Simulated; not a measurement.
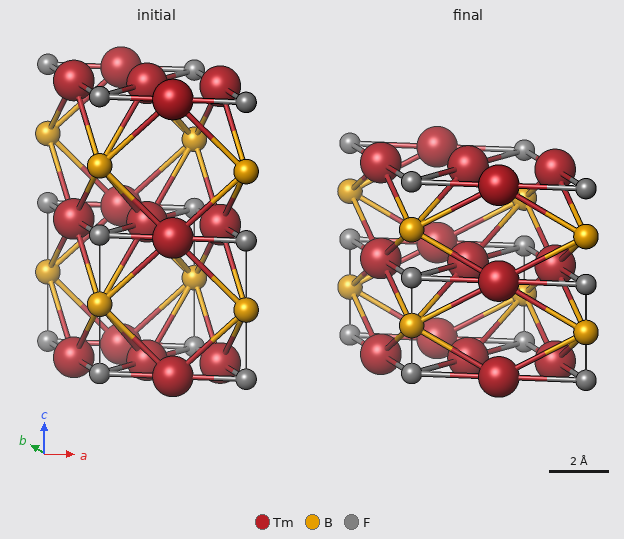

The structure of crystalline Tm3BF (a generated structure, set up in P6/mmm) (coarse preliminary run) before (left) and after (right) a relaxation, at one scale.

Style: ball-and-stick. Shown: the cell of the calculation, repeated 1 × 1 × 2 with one cell outlined, slightly off an axis.

Level of theory: DFT PBE, scalar-relativistic, plane waves, PAW; 4f electrons in the core of a trivalent norm-conserving potential.

Input
```yaml
crystal:
  lattice:
    - [5.09670665, 0.0, 0.0]
    - [-2.54835332, 4.41387743, 0.0]
    - [0.0, 0.0, 4.88276679]
  atoms:
    - { symbol: Tm, position: [0.5, 0.0, 0.0] }
    - { symbol: Tm, position: [0.0, 0.5, 0.0] }
    - { symbol: Tm, position: [0.5, 0.5, 0.0] }
    - { symbol: B, position: [0.0, 0.0, 0.5] }
    - { symbol: F, position: [0.0, 0.0, 0.0] }
basis:
  ecutwfc: 690
kpoints:
  mp_grid: { grid: [6, 6, 4] }
hamiltonian:
  xc: pbe
  pseudopotentials:
    kind: paw
    paw: { Tm: "pseudopotentials/pbe/nc/lanthanide_3plus/Tm.nc.paw" }
scf:
  occupations: { method: gaussian, width: 0.1 }
  lower_state_search: "off"
output:
  forces: true
  stress: true
  eigenvalues: true
relax:
  adjacent_minimum: "off"
  f_tol: 0.04
  max_steps: 70
  cell: { stress_tol: 0.4 }
```

Launched with:
```bash
dft run input.yaml --threads 1 --pin off --max-ram 2560MiB --backend cpu --events-out ev --progress --plain --runs-dir out
```

Describe what moved and what it gained.

No atom moves by more than 0.005 Å relative to the cell. The drawn cell changes as follows: a = b 5.097 → 6.065 Å (+19.0 %), c 4.883 → 3.381 Å (−30.8 %); the volume changes by −1.9 %. Among the contacts that change: Tm1–Tm1 4.883 → 3.381 Å, B4–F5 2.441 → 1.690 Å, Tm1–F5 2.548 → 3.033 Å, Tm1–Tm2 2.548 → 3.033 Å. The space group stays P6/mmm (No. 191). Over 8 accepted moves (10 points after the start) the energy falls by 1051 meV per atom. All forces vanish by symmetry, so only the cell relaxes. Pressure: 9.96 GPa at the start and −0.01 GPa at the end. At 2 points the geometry stayed and the basis and grid were re-selected for the new cell (energy shift of 39.1 meV per atom at most each time).

Cost: the PBE cell relaxation behind this (5 atoms in its input) took 2 min (wall time) on one thread of Intel Xeon at 2.7 GHz, with a peak memory of 0.48 GiB. The host was shared, and the program was a development build.
